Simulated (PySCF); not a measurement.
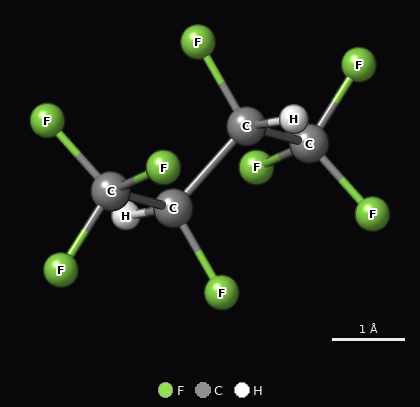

**Figure 1.** The structure (ball-and-stick view, seen at a tilt).

## NMR shielding calculation of C₄H₂F₈

The run: NMR shielding calculation of C₄H₂F₈. Method and program: GIAO PBE0/pcSseg-1 NMR shielding, non-relativistic, gas phase (PySCF 2.14.0).

The geometry comes from this level: GFN2-xTB. Figures and captions count atoms from 1; the log counts them from 0 in places.

## Input
```
{"job": {"xc": "PBE0", "basis": "pcSseg-1", "kind": "nmr", "pop": true}, "charge": 0, "multiplicity": 1}
F     -0.108494    -1.704405    -0.276999
C     -0.430555    -0.383924    -0.326538
C      0.430442     0.384831     0.689074
F      0.109645     1.705571     0.638603
C      1.934671     0.243831     0.364387
F      2.653830     1.106240     1.076278
F      2.188239     0.471891    -0.925587
F      2.375524    -0.979383     0.651879
C     -1.934870    -0.244545    -0.001345
F     -2.187828    -0.475036     1.288311
F     -2.376762     0.978859    -0.286658
F     -2.653614    -1.106198    -0.714663
H     -0.258118    -0.022457    -1.350592
H      0.257212     0.024252     1.713307
```

The first line tells a small driver script what to run in PySCF; the rest is the geometry in Å.

Run on 1 CPU thread, shared host.

Command:
```bash
OMP_NUM_THREADS=1 python <driver script> task.json out
```

## What the program printed
```
coarse grid: 14272 points
cycle   1  E = -950.9595685748  dE =  2.134e+00  |g| = 1.355e+00  |ddm| = 3.321e+00
cycle   2  E = -950.5809890555  dE =  3.786e-01  |g| = 2.122e+00  |ddm| = 1.729e+00
cycle   3  E = -951.2586488886  dE = -6.777e-01  |g| = 7.988e-02  |ddm| = 1.106e+00
cycle   4  E = -951.2592226785  dE = -5.738e-04  |g| = 5.669e-02  |ddm| = 7.562e-02
cycle   5  E = -951.2597543824  dE = -5.317e-04  |g| = 1.208e-02  |ddm| = 3.660e-02
cycle   6  E = -951.2597730110  dE = -1.863e-05  |g| = 2.732e-03  |ddm| = 7.140e-03
cycle   7  E = -951.2597741918  dE = -1.181e-06  |g| = 5.169e-04  |ddm| = 2.085e-03
final grid: 148408 points
cycle   8  E = -951.3819617437  dE = -8.176e-05  |g| = 8.375e-03  |ddm| = 2.707e-02
cycle   9  E = -951.3819496922  dE =  1.205e-05  |g| = 1.244e-02  |ddm| = 1.222e-02
cycle  10  E = -951.3819746615  dE = -2.497e-05  |g| = 6.673e-04  |ddm| = 6.503e-03
cycle  11  E = -951.3819747307  dE = -6.922e-08  |g| = 2.916e-04  |ddm| = 6.596e-04
cycle  12  E = -951.3819747422  dE = -1.148e-08  |g| = 8.613e-05  |ddm| = 1.962e-04
cycle  13  E = -951.3819747432  dE = -9.927e-10  |g| = 2.051e-05  |ddm| = 5.679e-05
```

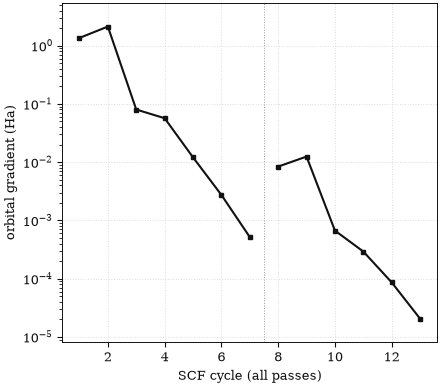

**Figure 2.** Convergence of the self-consistent field: orbital gradient against the SCF cycle. The dotted line marks the change from a coarse to the final integration grid. The first 7 cycles use a coarse grid, the final grid takes over at cycle 8, and the field converges after 13 cycles in all.

```
converged SCF energy = -951.3819747432

GIAO shielding tensors (ppm)
atom      isotropic    diamagn.    paramagn.     s11        s22        s33       span
  0 F      411.443     472.217     -60.775    389.904    394.929    449.495     59.591
  1 C       97.671     245.281    -147.610     78.138     83.453    131.423     53.285
  2 C       97.681     245.407    -147.726     78.128     83.469    131.447     53.319
  3 F      411.406     472.240     -60.834    389.868    394.920    449.430     59.562
  4 C       56.263     242.022    -185.758     50.779     55.042     62.969     12.190
  5 F      261.885     468.382    -206.496    181.512    262.384    341.760    160.248
  6 F      272.416     474.057    -201.641    194.383    276.830    346.034    151.651
  7 F      255.923     472.364    -216.441    179.054    257.984    330.731    151.677
  8 C       56.253     242.410    -186.157     50.777     55.030     62.952     12.175
  9 F      272.423     472.987    -200.564    194.386    276.871    346.013    151.627
 10 F      255.944     472.597    -216.653    179.071    257.990    330.771    151.700
 11 F      261.875     468.983    -207.108    181.486    262.352    341.786    160.300
 12 H       26.475      29.372      -2.897     24.774     26.756     27.894      3.121
 13 H       26.474      28.868      -2.393     24.775     26.752     27.896      3.121
```

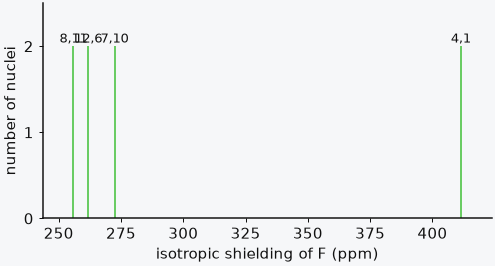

**Figure 3.** Isotropic shieldings of the fluorine nuclei in this fixed geometry, labelled by atom number; shielding grows to the right, so chemical shift grows to the left. The least shielded is F8 (255.9 ppm), the most shielded F1 (411.4 ppm).

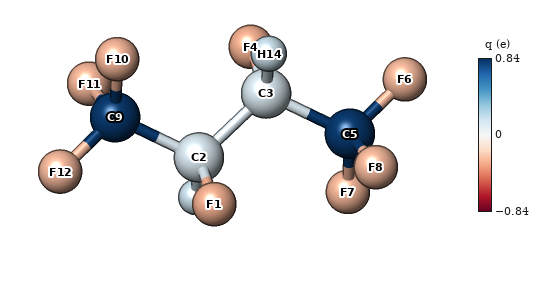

**Figure 4.** IAO charges, as the colour of each atom (ball-and-stick view, seen at a tilt; atoms are numbered from 1 in the order of the input). By element: F −0.29 to −0.26, C +0.12 to +0.80 and H +0.18 e.

## Results in brief

```csv
quantity,value
outcome,converged
total energy,−951.381975 hartree
HOMO,−10.56 eV
LUMO,0.33 eV
dipole moment,0.00 D
"isotropic shielding, F",255.9 to 411.4 ppm
"isotropic shielding, C",56.3 to 97.7 ppm
"isotropic shielding, H",26.5 ppm
wall time,34 s
peak memory,1.2 GiB
```

Hardware: one thread of Arm Neoverse V1. The machine was shared with other jobs.
